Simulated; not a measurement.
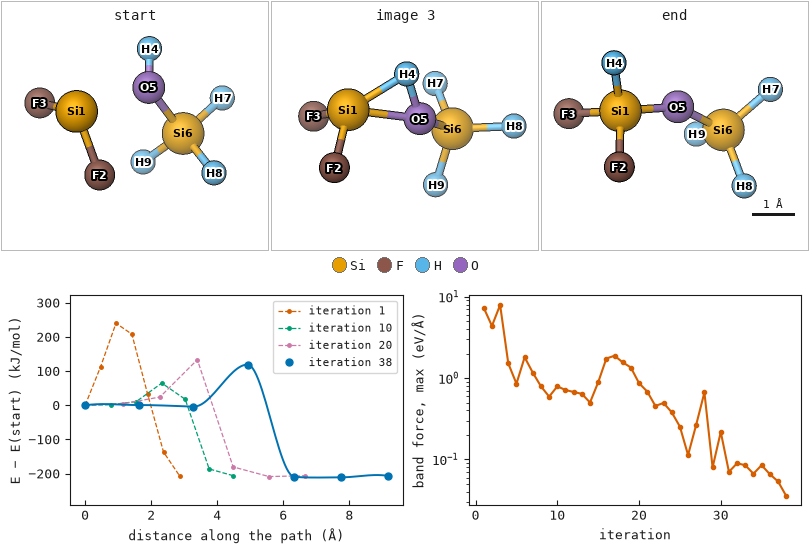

A search for the minimum-energy path of Si$_{2}$H$_{4}$OF$_{2}$ by the nudged elastic band. Images are numbered from 0 (start) to 6 (end). The plot follows the band through its iterations. Style: ball-and-stick. Shown at a tilt.

Theory: RKS PBE0-D4/def2-SVP.

Input
```yaml
crystal:
  periodic: [false, false, false]
  atoms:
    - {symbol: Si, position_ang: [-1.470956, -1.548536, 0.206362]}
    - {symbol: F, position_ang: [0.011448, -1.822427, 0.847958]}
    - {symbol: F, position_ang: [-1.104188, -1.748138, -1.365472]}
    - {symbol: H, position_ang: [-1.350333, 1.013482, -0.449600]}
    - {symbol: O, position_ang: [-0.798819, 0.438675, 0.089179]}
    - {symbol: Si, position_ang: [0.862254, 0.814394, 0.156841]}
    - {symbol: H, position_ang: [0.934217, 2.236026, -0.264054]}
    - {symbol: H, position_ang: [1.296683, 0.656247, 1.556177]}
    - {symbol: H, position_ang: [1.619593, -0.039524, -0.777492]}
basis:
  gaussian: {orbitals: def2-SVP}
hamiltonian: {xc: pbe0, dispersion: d4}
neb:
  images: 5
  climbing: true
  max_iterations: 40
  initial_path: idpp
  final_atoms:
    - {symbol: Si, position_ang: [-1.271152, -0.908855, 0.007704]}
    - {symbol: F, position_ang: [-1.080780, -1.702421, 1.362828]}
    - {symbol: F, position_ang: [-0.937815, -1.921606, -1.160881]}
    - {symbol: H, position_ang: [-2.662980, -0.470523, -0.108771]}
    - {symbol: O, position_ang: [-0.268610, 0.336343, -0.044702]}
    - {symbol: Si, position_ang: [1.230631, 1.012781, -0.018980]}
    - {symbol: H, position_ang: [1.062220, 2.479146, -0.143254]}
    - {symbol: H, position_ang: [1.900773, 0.682807, 1.262077]}
    - {symbol: H, position_ang: [2.027613, 0.492528, -1.156121]}
```

Command:
```bash
dft run in.yaml --threads 4 --pin off --events-out ev --progress --plain --max-ram 9574MiB
```

### Judge this run.

The run is converged, with reservations. The band converged in 38 iterations. The largest component of the band force went from 7.3 to 0.036 eV/Å. The climbing image converged on the top of the path. The largest force component is 0.97 eV/Å at the start and 0.88 eV/Å at the end; unless such forces sit on atoms held in place, that end is no minimum, and the barrier measured from it can be far off. The first iteration put the highest image at 240.3 kJ/mol. Forward barrier 119.2 kJ/mol, backward barrier 325.4 kJ/mol, with image 3 at the top; the reaction energy is −206.2 kJ/mol. Image 5 lies below both ends, at −210.9 kJ/mol, so an end isn't at the bottom of its valley.

Run time: the run behind this (9 atoms in its input) took 3.9 min of wall time on 4 threads of Arm Neoverse V2. The host was shared, and the program was a development build.
